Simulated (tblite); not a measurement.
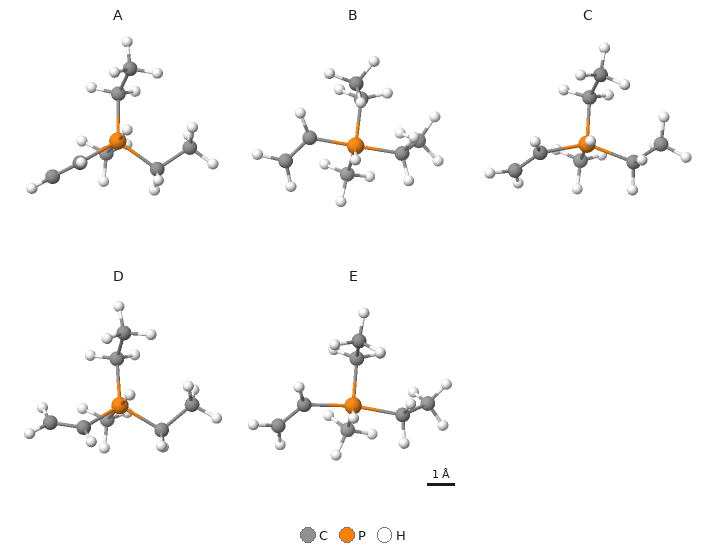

5 geometries from one relaxation of C$_{7}$H$_{17}$P, in shuffled order. A ball-and-stick model, seen at a tilt.

Level of theory: tblite, GFN2-xTB geometry optimisation, gas phase. 

Q: Put them in the order of the run, from the start to the converged end.

A: B, E, C, A, D. They are steps 0, 52, 114, 171, 263, at +38.7 kcal/mol, +9.32 kcal/mol, +6.63 kcal/mol, +2.09 kcal/mol relative to the last. The energy falls by 38.7 kcal/mol in 263 geometry steps. An H atom moves most after the best rigid fit: 2.96 Å. By element the largest moves are H 2.96 Å, C 1.27 Å, P 0.16 Å. Near-neighbour distances that change, for instance: C–P 1.781 → 1.929 Å, H–P 1.413 → 1.519 Å, C–P 1.795 → 1.849 Å, C–H 1.126 → 1.088 Å. Bond angles that change, for instance: C–P–C 176.8° → 115.8°, C–P–H 119.3° → 179.1°, C–P–C 86.7° → 120.9°. Groups turn about C–C by about 55°, C–C by about 45°.

Run time: the GFN2-xTB geometry optimisation behind this (25 atoms in its input) took 2.4 s (wall time) on one thread of Arm Neoverse V1, with a peak memory of 0.18 GiB. The host was shared with other jobs.
